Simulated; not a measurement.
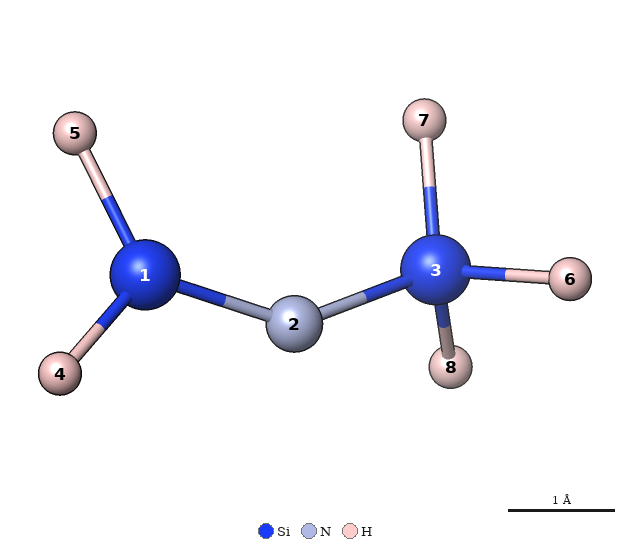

The computed structure is the end point of a PBE-D4/def2-SVP optimisation. No frequency run is at hand to confirm it as a minimum.

Which atoms are bonded, and how long are the bonds?

| bond | length (Å) |
| --- | --- |
| Si1–N2 | 1.606 |
| Si1–H4 | 1.497 |
| Si1–H5 | 1.506 |
| N2–Si3 | 1.732 |
| Si3–H6 | 1.508 |
| Si3–H7 | 1.514 |
| Si3–H8 | 1.508 |

The run behind this (8 atoms in its input) took 6.5 s (wall time) on 2 threads of Arm Neoverse V2. The host was shared, and the program was a development build.
